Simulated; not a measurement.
# InF3: a trial structure relaxed

Aim: relax InF3 from this start, Cu3Au (L1_2) type (Pm-3m, No. 221), and see where it ends.

Method: DFT PBE, scalar-relativistic, plane waves, PAW.

1 further run of the same task is left out (set aside as unsound or not needed).

### 1 The structure to begin with

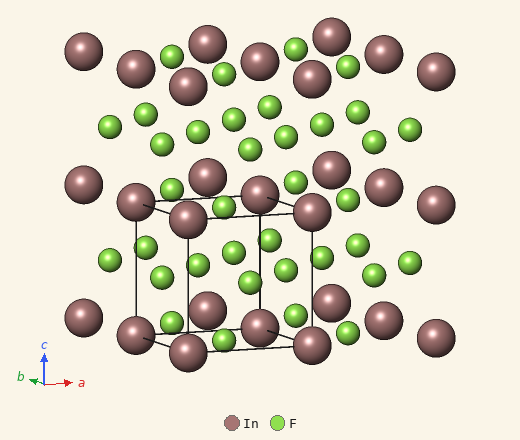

Start, viewed slightly off an axis; indium brown, fluorine green. 2×2×2 cells are drawn. Atoms on the faces are drawn again on the opposite ones.

Structure file:

```cif
data_structure
_symmetry_space_group_name_H-M 'P 1'
_symmetry_Int_Tables_number 1
_cell_length_a 4.0845
_cell_length_b 4.0845
_cell_length_c 4.0845
_cell_angle_alpha 90.000
_cell_angle_beta 90.000
_cell_angle_gamma 90.000
_cell_volume 68.14
loop_
_atom_site_label
_atom_site_type_symbol
_atom_site_fract_x
_atom_site_fract_y
_atom_site_fract_z
_atom_site_occupancy
In1 In 0.00000 0.00000 0.00000 1
F1 F 0.00000 0.50000 0.50000 1
F2 F 0.50000 0.00000 0.50000 1
F3 F 0.50000 0.50000 0.00000 1
```

### 2 A first look at the start

input.yaml reads:

```yaml
crystal:
  lattice:
    - [4.0844501326, 0.0, 0.0]
    - [0.0, 4.0844501326, 0.0]
    - [0.0, 0.0, 4.0844501326]
  atoms:
    - { symbol: In, position: [0.0, 0.0, 0.0] }
    - { symbol: F, position: [0.0, 0.5, 0.5] }
    - { symbol: F, position: [0.5, 0.0, 0.5] }
    - { symbol: F, position: [0.5, 0.5, 0.0] }
basis:
  ecutwfc: 420
kpoints:
  mp_grid: { grid: [4, 4, 4] }
hamiltonian:
  xc: pbe
scf:
  occupations: { method: gaussian, width: 0.1 }
  lower_state_search: "off"
output:
  forces: true
  stress: true
  eigenvalues: true
```

Started as:

```
> dft run input.yaml --threads 1 --pin off --max-ram 2560MiB --backend cpu --events-out ev --progress --plain --runs-dir out
```

Output (excerpt; [...] marks lines left out):

```text
[...]
SCF converged after 7 iterations
Free energy (F): -8019.123129 eV
[...]
E sigma→0 (E₀):  -8019.116956 eV
Entropy (-TS):   -0.012347 eV (-3.087 meV/atom)
Fermi energy:    1.712716 eV
[...]
--- Forces (eV/Å), atoms counted from 1 ---
  atom   1  In     0.00000000    -0.00000000     0.00000000
  atom   2  F      0.00000000    -0.00000000    -0.00000000
  atom   3  F      0.00000000    -0.00000000     0.00000000
  atom   4  F      0.00000000    -0.00000000     0.00000000
[...]
--- Stress (GPa, compression-positive) ---
      -17.997071       0.000000       0.000000
        0.000000     -17.997071       0.000000
        0.000000       0.000000     -17.997071
  P = ⅓ Tr σ = -17.9971 GPa (-179.971 kbar)
--- Band table (eV; the first three rows and the last of 10) ---
  k-point 0: bands = ["-18.3861", "-17.8473", "-17.8473", "-12.2199", "-12.2199", "-12.1774", "-12.1774", "-12.1774", "-0.5372", "-0.5372", "-0.5372", "-0.4397", "0.5481", "0.5481", "0.5481", "1.4553", "1.4553", "1.4553", "9.9990", "9.9990", "9.9990"]
[...]
```

It took 0.75 s on 1 thread of Intel Xeon 6975P-C (Granite Rapids), shared host; peak memory 0.32 GiB.

Read-out: pressure -18.0 GPa, largest force 0.00 eV/Å, gap on this mesh none (metal). Stress or forces are large, so a loose relaxation on a coarse mesh comes first.

### 3 Coarse relaxation

input.yaml: that of step 2 with these lines changed.

```diff
@@ -23 +23,6 @@
   eigenvalues: true
+relax:
+  adjacent_minimum: "off"
+  f_tol: 0.04
+  max_steps: 70
+  cell: { stress_tol: 0.4 }
```

Started as:

```
> dft run input.yaml --threads 1 --pin off --max-ram 2560MiB --backend cpu --events-out ev --progress --plain --runs-dir out
```

Output:

```text
Warning: RAYON_NUM_THREADS=1 ignored (pool sized by the plan → 1); use --threads N
Engine: dft, x86_64-unknown-linux-gnu
Pseudopotentials: kind: paw
Pseudopotential: In, paw, valence charge 13, recommended cutoff 420 eV (normal), In.paw
Pseudopotential: F, paw, valence charge 7, recommended cutoff 420 eV (normal), F.paw
Functional definition: PBE
  parameter kappa = 0.804
  parameter beta = 0.06672455060314922
  exchange = pbe_x(kappa = kappa, mu = beta*pi^2/3)
  correlation = pbe_c(beta = beta)
Crystal: 4 atoms, lattice volume = 68.140 Å³
Basis set: ecut = 420 eV, 1357 PW (Γ), exchange–correlation on 60×60×60 points (8 copies of the dense FFT grid, shifted against one another)
Bands: 21, of which v1, the nominal top of the filled ones, is band 17 counted from 1 (16 counted from 0)
Symmetry: 48 space group operations
Space group: Pm-3m (ITA 221), of the structure as read, at distance tolerance 4.1e-5 Å
k-points: 10 of 64
Non-local potential: In, projectors of the file, l = 0: 2, l = 1: 2, l = 2: 2, l = 3: 2
Non-local potential: F, projectors of the file, l = 0: 2, l = 1: 2, l = 2: 1
PAW form: soft (Blöchl's): semilocal exchange-correlation on the pseudo side does not see the compensation charge
PAW one-centre angular grid: In, 590 points (default); XC on 64 Gauss nodes
PAW one-centre angular grid: F, 110 points (default); XC on 64 Gauss nodes
Initial density: superposition of atomic densities (neutral atoms: chi_scale 0, normalization atom), corrected by the library's trained network
Initial wavefunctions: pseudopotential atomic-orbital guess
Functional: x = pbe(κ = 0.804, μ = 0.2195149727645171), c = pbe(β = 0.06672455060314922)
SCF iter   1: F=—  HF=-8019.156864 eV  |F-HF|=—  |Δ(HF+E_count)|=         —  Δρ=1.17e-2  dr2=1.09e-1  ethr=1.77e-3  ⟨swp⟩=5.7  Hψ=1006  notcnv=0
preconditioner: auto → LDOS  [insulator: Δε(μ)=0.272 eV  Ē_g=13.548 eV  σ=0.100 eV  W_gap=0.81  n_scr=18 (ndim 8)  ℏωp=26.2 eV  f_vac=0.027  D(μ)=1.40/eV (n_scr^D=6)  ε∞_Penn≈4.7  β→1.0]
SCF iter   2: F=—  HF=-8019.278027 eV  |F-HF|=—  |Δ(HF+E_count)|=   1.21e-1  Δρ=3.31e-2  dr2=8.94e-1  ethr=3.22e-4  ⟨swp⟩=3.0  Hψ=547  notcnv=0  recentre
SCF iter   3: F=—  HF=-8019.130432 eV  |F-HF|=—  |Δ(HF+E_count)|=   1.48e-1  Δρ=6.21e-3  dr2=2.70e-2  ethr=3.22e-4  ⟨swp⟩=3.0  Hψ=447  notcnv=0
SCF iter   4: F=—  HF=-8019.123326 eV  |F-HF|=—  |Δ(HF+E_count)|=   7.11e-3  Δρ=5.86e-4  dr2=1.88e-4  ethr=7.93e-5  ⟨swp⟩=1.1  Hψ=291  notcnv=0
SCF iter   5: F=—  HF=-8019.123290 eV  |F-HF|=—  |Δ(HF+E_count)|=   3.58e-5  Δρ=1.86e-4  dr2=1.56e-5  ethr=5.52e-7  ⟨swp⟩=2.0  Hψ=286  notcnv=0
SCF iter   6: F=—  HF=-8019.123128 eV  |F-HF|=—  |Δ(HF+E_count)|=   1.62e-4  Δρ=6.36e-5  dr2=1.83e-6  ethr=4.58e-8  ⟨swp⟩=2.4  Hψ=307  notcnv=0
SCF iter   7: F=-8019.123129 eV  HF=-8019.123129 eV  |F-HF|=2.37e-9  |Δ(HF+E_count)|=   9.22e-7  Δρ=4.36e-6  dr2=1.23e-8  ethr=2.94e-10  ⟨swp⟩=3.9  Hψ=1039  notcnv=0
SCF 1 converged in 7 iterations: F = -8019.123129 eV  dr2 = 1.23e-8
relax step   1: F+E_penalty+E_count = -8019.12312909 eV  Δ(F+E_penalty+E_count) = +0.000e0 eV  max|allowed force component| = 1.523e-28 eV/Å  Δτ_max = 0.0000 Å  P = -17.997 GPa  Ω = 68.140 Å³  (7 SCF iters, dr2 threshold 1.00e-7 eV, accepted)
Crystal: 4 atoms, lattice volume = 58.652 Å³
Basis set: ecut = 420 eV, 1189 PW (Γ), exchange–correlation on 60×60×60 points (8 copies of the dense FFT grid, shifted against one another)
Initial density: handed on by an earlier stage of this run
Initial wavefunctions: those handed on with the density
iter 1 solved again at ethr=1.78e-4 eV; its pass at ethr=3.10e-3 eV (dr2=6.06e-2 eV) is discarded
SCF iter   1: F=—  HF=-8020.263746 eV  |F-HF|=—  |Δ(HF+E_count)|=         —  Δρ=1.05e-2  dr2=5.91e-2  ethr=1.78e-4  ⟨swp⟩=1.0  Hψ=1177  notcnv=0
preconditioner: auto → LDOS  [insulator: Δε(μ)=0.308 eV  Ē_g=14.341 eV  σ=0.100 eV  W_gap=0.80  n_scr=18 (ndim 8)  ℏωp=28.3 eV  f_vac=0.012  D(μ)=1.30/eV (n_scr^D=6)  ε∞_Penn≈4.9  β→1.0]
SCF iter   2: F=—  HF=-8020.290028 eV  |F-HF|=—  |Δ(HF+E_count)|=   2.63e-2  Δρ=1.55e-2  dr2=1.56e-1  ethr=1.74e-4  ⟨swp⟩=3.0  Hψ=421  notcnv=0  recentre
SCF iter   3: F=—  HF=-8020.244179 eV  |F-HF|=—  |Δ(HF+E_count)|=   4.58e-2  Δρ=3.33e-3  dr2=4.02e-3  ethr=1.74e-4  ⟨swp⟩=3.0  Hψ=496  notcnv=0
SCF iter   4: F=—  HF=-8020.243270 eV  |F-HF|=—  |Δ(HF+E_count)|=   9.09e-4  Δρ=5.75e-4  dr2=1.20e-4  ethr=1.18e-5  ⟨swp⟩=2.3  Hψ=365  notcnv=0
SCF iter   5: F=—  HF=-8020.243195 eV  |F-HF|=—  |Δ(HF+E_count)|=   7.49e-5  Δρ=3.52e-5  dr2=2.54e-7  ethr=1.18e-9  ⟨swp⟩=5.9  Hψ=1239  notcnv=0
SCF iter   6: F=-8020.243196 eV  HF=-8020.243196 eV  |F-HF|=2.52e-8  |Δ(HF+E_count)|=   8.89e-7  Δρ=5.93e-6  dr2=1.01e-8  ethr=7.48e-10  ⟨swp⟩=2.0  Hψ=736  notcnv=0
SCF 2 converged in 6 iterations: F = -8020.243196 eV  dr2 = 1.01e-8
relax step   2: F+E_penalty+E_count = -8020.24319591 eV  Δ(F+E_penalty+E_count) = -1.120e0 eV  max|allowed force component| = 8.119e-30 eV/Å  Δτ_max = 0.0000 Å  P = -18.217 GPa  Ω = 58.652 Å³  energy of the carried Pulay correction = +3.590e-2 eV  (6 SCF iters, dr2 threshold 4.00e-7 eV, accepted)
Crystal: 4 atoms, lattice volume = 50.089 Å³
Basis set: ecut = 420 eV, 949 PW (Γ), exchange–correlation on 60×60×60 points (8 copies of the dense FFT grid, shifted against one another)
iter 1 solved again at ethr=2.08e-4 eV; its pass at ethr=3.10e-3 eV (dr2=7.08e-2 eV) is discarded
SCF iter   1: F=—  HF=-8021.207883 eV  |F-HF|=—  |Δ(HF+E_count)|=         —  Δρ=1.12e-2  dr2=6.97e-2  ethr=2.08e-4  ⟨swp⟩=1.0  Hψ=1172  notcnv=0
preconditioner: auto → Resta (q_TF=auto, 2.558 Å⁻¹)  ε∞=4.9  [insulator: Δε(μ)=0.671 eV  Ē_g=15.438 eV  σ=0.100 eV  W_gap=0.79  n_scr=18 (ndim 8)  ℏωp=30.6 eV  f_vac=0.007  D(μ)=1.31/eV (n_scr^D=6)  ε∞_Penn≈4.9]
SCF iter   2: F=—  HF=-8021.186902 eV  |F-HF|=—  |Δ(HF+E_count)|=   2.10e-2  Δρ=5.28e-3  dr2=1.52e-2  ethr=2.05e-4  ⟨swp⟩=2.0  Hψ=390  notcnv=0
SCF iter   3: F=—  HF=-8021.181197 eV  |F-HF|=—  |Δ(HF+E_count)|=   5.71e-3  Δρ=1.08e-3  dr2=5.09e-4  ethr=4.48e-5  ⟨swp⟩=2.0  Hψ=327  notcnv=0
SCF iter   4: F=—  HF=-8021.181153 eV  |F-HF|=—  |Δ(HF+E_count)|=   4.34e-5  Δρ=2.16e-4  dr2=1.25e-5  ethr=1.50e-6  ⟨swp⟩=2.7  Hψ=376  notcnv=0
SCF iter   5: F=—  HF=-8021.181175 eV  |F-HF|=—  |Δ(HF+E_count)|=   2.19e-5  Δρ=5.23e-5  dr2=9.26e-7  ethr=3.68e-8  ⟨swp⟩=2.5  Hψ=354  notcnv=0
SCF iter   6: F=-8021.181176 eV  HF=-8021.181176 eV  |F-HF|=6.95e-8  |Δ(HF+E_count)|=   5.39e-7  Δρ=1.21e-5  dr2=5.41e-8  ethr=1.18e-9  ⟨swp⟩=5.7  Hψ=887  notcnv=0
SCF 3 converged in 6 iterations: F = -8021.181176 eV  dr2 = 5.41e-8
relax step   3: F+E_penalty+E_count = -8021.18117579 eV  Δ(F+E_penalty+E_count) = -9.380e-1 eV  max|allowed force component| = 1.828e-29 eV/Å  Δτ_max = 0.0000 Å  P = -14.552 GPa  Ω = 50.089 Å³  energy of the carried Pulay correction = +7.327e-2 eV  (6 SCF iters, dr2 threshold 4.00e-7 eV, accepted)
[... 11 lines left out ...]
relax step   4: F+E_penalty+E_count = -8021.66160824 eV  Δ(F+E_penalty+E_count) = -4.804e-1 eV  max|allowed force component| = 1.976e-29 eV/Å  Δτ_max = 0.0000 Å  P = -1.255 GPa  Ω = 42.403 Å³  energy of the carried Pulay correction = +1.117e-1 eV  (6 SCF iters, dr2 threshold 4.00e-7 eV, accepted)
[... 12 lines left out ...]
relax step   5: F+E_penalty+E_count = -8021.66556393 eV  Δ(F+E_penalty+E_count) = -3.956e-3 eV  max|allowed force component| = 6.442e-30 eV/Å  Δτ_max = 0.0000 Å  P = +0.026 GPa  Ω = 41.975 Å³  energy of the carried Pulay correction = +1.140e-1 eV  (6 SCF iters, dr2 threshold 4.00e-7 eV, accepted)
[... 12 lines left out ...]
relax step   6: F+E_penalty+E_count = -8021.64742502 eV  Δ(F+E_penalty+E_count) = +1.814e-2 eV  max|allowed force component| = 1.262e-29 eV/Å  Δτ_max = 0.0000 Å  P = -0.792 GPa  Ω = 41.975 Å³  stress off target by 7.92e-1 GPa  SCF on the basis re-selected at this cell (its energy is not comparable with the rows above)  (6 SCF iters)
[... 13 lines left out ...]
relax step   7: F+E_penalty+E_count = -8021.64943135 eV  Δ(F+E_penalty+E_count) = -2.006e-3 eV  max|allowed force component| = 1.141e-29 eV/Å  Δτ_max = 0.0000 Å  P = +0.054 GPa  Ω = 41.724 Å³  energy of the carried Pulay correction = +1.426e-3 eV  (6 SCF iters, dr2 threshold 4.00e-7 eV, accepted)
iter 1 solved again at ethr=1.09e-8 eV; its pass at ethr=3.10e-3 eV (dr2=3.70e-6 eV) is discarded
SCF iter   1: F=—  HF=-8021.647903 eV  |F-HF|=—  |Δ(HF+E_count)|=         —  Δρ=8.40e-5  dr2=4.23e-7  ethr=1.09e-8  ⟨swp⟩=3.6  Hψ=1628  notcnv=0
preconditioner: auto → Resta (q_TF=auto, 2.637 Å⁻¹)  ε∞=4.9  [insulator: Δε(μ)=0.857 eV  Ē_g=16.936 eV  σ=0.100 eV  W_gap=0.88  n_scr=18 (ndim 8)  ℏωp=33.5 eV  f_vac=0.002  D(μ)=0.79/eV (n_scr^D=6)  ε∞_Penn≈4.9]
SCF iter   2: F=—  HF=-8021.647902 eV  |F-HF|=—  |Δ(HF+E_count)|=   1.07e-6  Δρ=3.76e-5  dr2=7.09e-8  ethr=1.24e-9  ⟨swp⟩=2.0  Hψ=381  notcnv=0
SCF iter   3: F=—  HF=-8021.647902 eV  |F-HF|=—  |Δ(HF+E_count)|=   1.14e-7  Δρ=6.93e-6  dr2=5.02e-9  ethr=2.09e-10  ⟨swp⟩=2.0  Hψ=381  notcnv=0
iter 4 did not close the SCF: its close was put off for the readings that it lacked (scf_convergence_deferred on its scf_iter line)
SCF iter   4: F=-8021.647902 eV  HF=-8021.647902 eV  |F-HF|=4.55e-12  |Δ(HF+E_count)|=   4.01e-9  Δρ=4.09e-7  dr2=2.46e-11  ethr=1.48e-11  ⟨swp⟩=2.3  Hψ=310  notcnv=0
iter 5 did not close the SCF: its close was put off for the readings that it lacked (scf_convergence_deferred on its scf_iter line)
SCF iter   5: F=-8021.647902 eV  HF=-8021.647902 eV  |F-HF|=9.09e-13  |Δ(HF+E_count)|=  8.19e-12  Δρ=8.23e-8  dr2=1.79e-12  ethr=1.00e-12  ⟨swp⟩=1.1  Hψ=211  notcnv=0
iter 6 did not close the SCF: its close was put off for the readings that it lacked (scf_convergence_deferred on its scf_iter line)
SCF iter   6: F=-8021.647902 eV  HF=-8021.647902 eV  |F-HF|=0.00e0  |Δ(HF+E_count)|=  9.09e-13  Δρ=2.38e-8  dr2=1.72e-13  ethr=1.00e-12  ⟨swp⟩=1.0  Hψ=210  notcnv=0
iter 7 did not close the SCF: its close was put off for the readings that it lacked (scf_convergence_deferred on its scf_iter line)
SCF iter   7: F=-8021.647902 eV  HF=-8021.647902 eV  |F-HF|=3.64e-12  |Δ(HF+E_count)|=  2.73e-12  Δρ=8.33e-9  dr2=2.86e-14  ethr=1.00e-12  ⟨swp⟩=1.0  Hψ=210  notcnv=0
SCF iter   8: F=-8021.647902 eV  HF=-8021.647902 eV  |F-HF|=9.09e-13  |Δ(HF+E_count)|=  2.73e-12  Δρ=1.77e-9  dr2=9.33e-16  ethr=1.00e-12  ⟨swp⟩=1.1  Hψ=461  notcnv=0
SCF 8 converged in 8 iterations: F = -8021.647902 eV  dr2 = 9.33e-16
relax step   8: F+E_penalty+E_count = -8021.64790177 eV  Δ(F+E_penalty+E_count) = +1.530e-3 eV  max|allowed force component| = 1.645e-29 eV/Å  Δτ_max = 0.0000 Å  P = -0.015 GPa  Ω = 41.724 Å³  stress off target by 1.45e-2 GPa  SCF on the basis re-selected at this cell (its energy is not comparable with the rows above)  (8 SCF iters)
basis re-selected at this cell: Δ(F+E_penalty+E_count) = +1.530e-3 eV, ΔP = -0.068 GPa vs the last step (what re-selecting the basis moved, of the pressure what is left beyond the Pulay correction that the steps carried, after the strain that the cell walked since its last selection, with what the two solves' SCF thresholds leave and, on support functions, any second-order correction that the steps lacked; it is no measure of the basis error at this ecutwfc). This SCF's stress stands 1.45e-2 GPa from its target on what of the cell is left free (relax.cell.stress_tol is 4.00e-1 GPa) and its largest allowed force component is 1.65e-29 eV/Å (relax.f_tol is 4.00e-2 eV/Å): within both
SCF converged after 8 iterations
Free energy (F): -8021.647902 eV
Harris-Foulkes:  -8021.647902 eV  (|F-HF|=9.09e-13)
Internal energy: -8021.643952 eV  (E = F + TS)
E sigma→0 (E₀):  -8021.645927 eV
Entropy (-TS):   -0.003949 eV (-0.987 meV/atom)
Fermi energy:    7.930505 eV
--- Per-component energies (eV) ---
  E_band       = -37.730870
  E_kinetic    = 862.654059
  E_local      = -2191.969353  (includes V_loc(G=0)·N_el)
  E_nonlocal   = 592.095184
  E_hartree    = 806.995682
  E_xc         = -450.672417
  E_vxc        = -401.576438  (∫ρ·V_xc dr)
  E_paw        = -4763.851393  (= ΣΔE_a)
  E_vpaw       = -512.931766  (= ΣTr[D̂ρ^β])
  E_aug_tail   = 0.006080  (compensation charges beyond the density's cutoff)
  E_ewald      = -2876.901794
  E_smearing   = -0.003949  (= −TS)
  E_closure    = 0.000000  (closes the sum)
  Σ components = -8021.647902   (vs F -8021.647902, Δ=0.00e0)
--- Forces (eV/Å), atoms counted from 1 ---
  atom   1  In     0.00000000     0.00000000     0.00000000
  atom   2  F      0.00000000    -0.00000000    -0.00000000
  atom   3  F      0.00000000    -0.00000000    -0.00000000
  atom   4  F      0.00000000    -0.00000000    -0.00000000
  max |Σ_I F_I| component: 3.94e-29 eV/Å
--- Stress (GPa, compression-positive) ---
       -0.014517       0.000000      -0.000000
       -0.000000      -0.014517       0.000000
       -0.000000       0.000000      -0.014517
  P = ⅓ Tr σ = -0.0145 GPa (-0.145 kbar)
--- Band table (eV; the first three rows and the last of 10) ---
  k-point 0: bands = ["-14.3926", "-12.4717", "-12.4717", "-5.5416", "-5.5416", "-5.4357", "-5.4357", "-5.4357", "3.4514", "3.4514", "3.4514", "5.7882", "5.7882", "5.7882", "6.8966", "7.4699", "7.4699", "7.4699", "20.6646", "20.6646", "20.6646"]
  k-point 1: bands = ["-14.1358", "-12.7260", "-12.4237", "-5.6481", "-5.5134", "-5.5134", "-5.4691", "-5.4327", "2.8409", "3.9070", "3.9070", "5.6532", "5.6532", "5.7296", "6.3745", "7.3107", "7.3107", "9.2625", "16.7383", "19.8552", "19.8552"]
  k-point 2: bands = ["-13.6849", "-13.1761", "-12.3744", "-5.7554", "-5.5885", "-5.5885", "-5.4296", "-5.3943", "2.4068", "4.8517", "4.8517", "4.9699", "4.9699", "5.6742", "6.0930", "7.2161", "7.2161", "11.5172", "13.8162", "19.1666", "19.1666"]
  k-point 9: bands = ["-13.0551", "-13.0551", "-13.0551", "-5.3729", "-5.3729", "-5.3023", "-5.3023", "-5.3023", "2.4193", "2.4193", "2.4193", "3.3010", "6.9400", "6.9400", "6.9400", "7.8490", "7.8490", "8.7061", "18.2515", "18.2515", "18.2515"]
--- Relaxed structure (6 steps of the walk, 6 accepted, 2 SCFs on fresh bases) ---
  F+E_penalty+E_count = -8021.64790177 eV   max|allowed force component| = 1.645e-29 eV/Å   (the final SCF, on the basis selected at the relaxed cell)
  cell:  # Å, volume = 41.7244 Å³
    - [3.4684061176553627, 5.264208514658444e-33, 8.18520226364575e-34]
    - [1.1555579666323413e-33, 3.4684061176553627, 0.0]
    - [3.049389078613121e-34, 2.5679065925163143e-34, 3.468406117655362]
  atoms:
    - { symbol: In, position: [-2.2790488549678177e-34, -1.1002304817101934e-34, 1.5717578310113863e-34] }
    - { symbol: F, position: [-9.509134877626452e-34, 0.5, 0.49999999999999994] }
    - { symbol: F, position: [0.5, 3.3006914451289024e-34, 0.49999999999999994] }
    - { symbol: F, position: [0.5, 0.5, 3.14351566203106e-35] }
```

It took 5.4 s on 1 thread of Intel Xeon 6975P-C (Granite Rapids), shared host; peak memory 0.34 GiB.

The steps of the relaxation:

```csv
step,E - E(step 1) (eV/cell),largest force component (eV/Å),pressure (GPa),volume (Å³)
1,0.0000,0.0000,-18.00,68.14
2,-1.1201,0.0000,-18.22,58.65
3,-2.0580,0.0000,-14.55,50.09
4,-2.5385,0.0000,-1.25,42.40
5,-2.5424,0.0000,0.03,41.97
6,-2.5243,0.0000,-0.79,41.97
7,-2.5263,0.0000,0.05,41.72
8,-2.5248,0.0000,-0.01,41.72
```

Step 1 is the start. Steps 6, 8 each repeat the geometry before them on a plane-wave basis chosen anew, so the energy can jump there without any move.

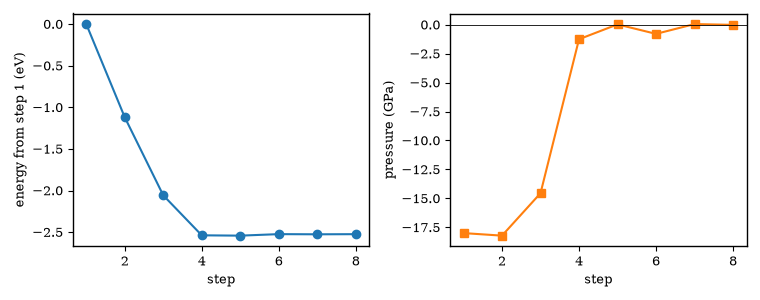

Energy and pressure along the relaxation.

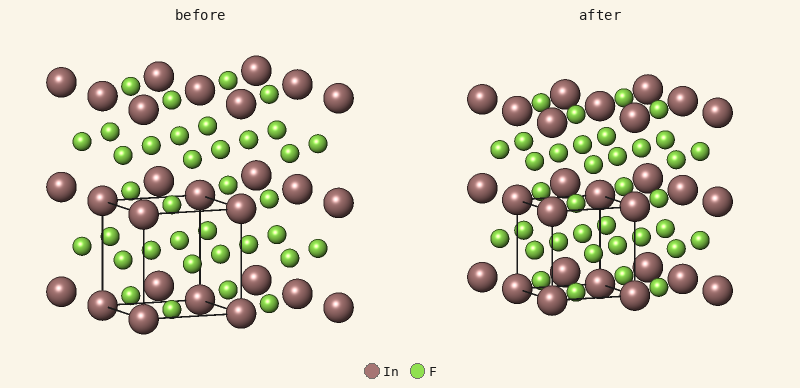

Before and after, at one scale.

|  | before | after | change |
| --- | --- | --- | --- |
| a (Å) | 4.084 | 3.468 | -15.1 % |
| b (Å) | 4.084 | 3.468 | -15.1 % |
| c (Å) | 4.084 | 3.468 | -15.1 % |
| volume (Å³/atom) | 17.03 | 10.43 | -38.8 % |
| shortest distance (Å) | 2.888 | 2.453 | -15.1 % |
| space group (0.01 Å) | Pm-3m | Pm-3m | same |

The run keeps the 48 symmetry operations of the start, so it could not have lowered the symmetry.

(Continued in part 2 of 3.)
